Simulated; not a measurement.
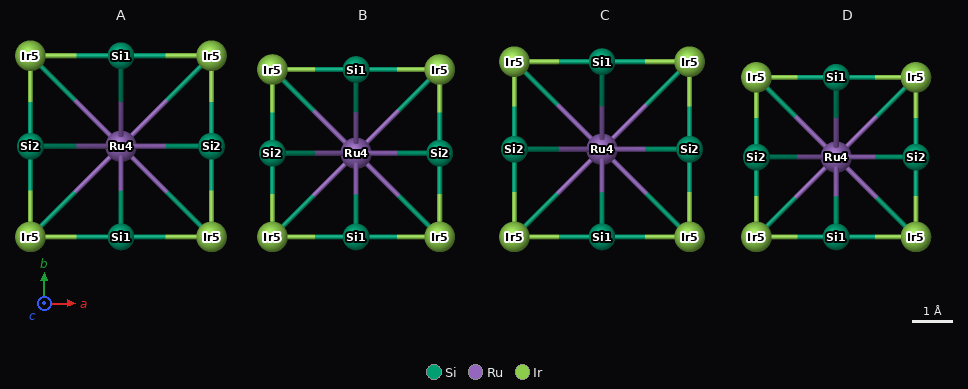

4 geometries from one relaxation of solid Si$_{3}$IrRu (a generated structure, set up in Pm-3m) (coarse preliminary run), in shuffled order. A ball-and-stick model of the cell of the calculation, seen along the c axis.

All numbers below come from DFT PBE, scalar-relativistic, plane waves, PAW. Settings: plane-wave cutoff 420 eV; k-point mesh 4 × 4 × 4; occupations gaussian; smearing width 0.1 eV; no spin polarisation; cell and atoms relaxed; force threshold 0.04 eV/Å; at most 70 steps.

Put them in the order of the run, from the start to the converged end.

Answer. D, B, C, A. They are steps 0, 1, 2, 7, at +1346 meV per atom, +476 meV per atom, +83.9 meV per atom relative to the last. The atoms keep their places relative to the cell (all moves are under 0.005 Å). The drawn cell changes as follows: a = b = c 4.007 → 4.550 Å (+13.6 %); the volume changes by +46.5 %. Among the contacts that change: Si–Si 2.833 → 3.218 Å, Ru–Si 2.833 → 3.218 Å, Ir–Si 2.003 → 2.275 Å. The space group stays Pm-3m (No. 221). The energy falls by 1346 meV per atom in 5 accepted moves (7 points after the start). All forces vanish by symmetry, so only the cell relaxes. Pressure: 100.42 GPa at the start and 0.23 GPa at the end. The SCF was repeated twice at an unchanged geometry on a basis and grid sized afresh for the cell, which shifted the energy by 18.7 meV per atom at most. Cost: 15 s on 1 thread of Arm Neoverse V1, with other jobs on the host, peak memory 0.36 GiB.

Limits of the set-up: the k-point mesh may be coarse for a cell with partly filled bands.
